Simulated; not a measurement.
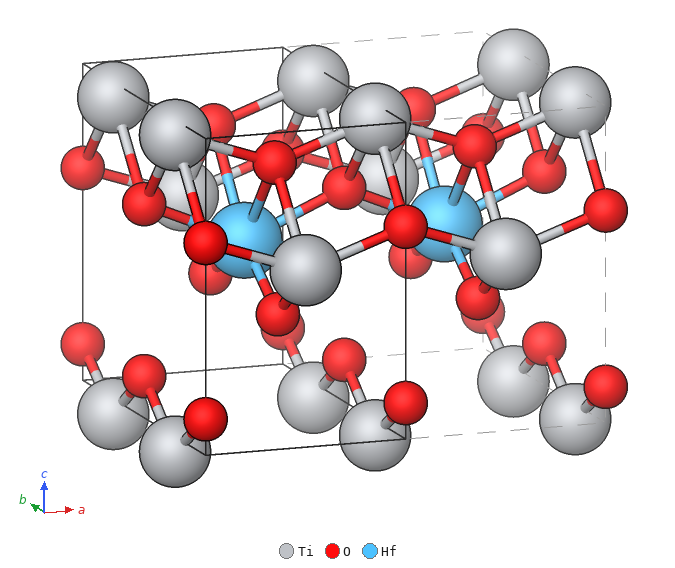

Ball-and-stick representation of a periodic structure, projected slightly off an axis. One conventional unit cell is drawn solid; the view covers 2×1×1 cells.

HfTi3O8, space group Pmm2 (No. 25), a = 3.73 Å, b = 6.27 Å, c = 5.68 Å, α = 90.00°, β = 90.00°, γ = 90.00°.

The calculation used an electronic-structure code, difference of finished runs, DFT, PBE, plane waves, PAW, with wavefunction cutoff 420 eV.

### Predict the gap.

A semiconductor at this level, with a gap of 2.90 eV.

Its origin is a structure type filled with these elements by a generator (whether the compound takes this form wasn't checked). Earlier steps of the study may have refined or changed the cell and positions. It went into a calculation with the program.
